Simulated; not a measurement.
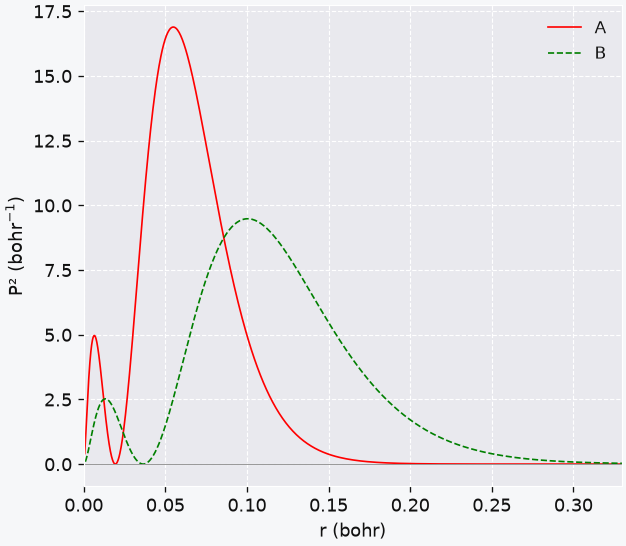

Two nuclei with the same 12 electrons, [Ne] 3s2, were computed: Po⁷²⁺; Te⁴⁰⁺. Theory: scalar-relativistic Kohn-Sham, SCAN, spin-polarised, spherical densities, finite nucleus (computed with the in-house radial solver).

The plot shows P² of the 2s up orbital in both runs (large components where relativistic).

Which curve belongs to which run?

Answer. A is Po⁷²⁺ (⟨r⟩ = 0.0645 bohr, eigenvalue −23.26 keV); B is Te⁴⁰⁺ (⟨r⟩ = 0.118 bohr, eigenvalue −7282 eV). The larger nuclear charge pulls the orbital in.

Timing: two timed runs behind this needed 0.12 s of wall time each, on one thread (processor not recorded).
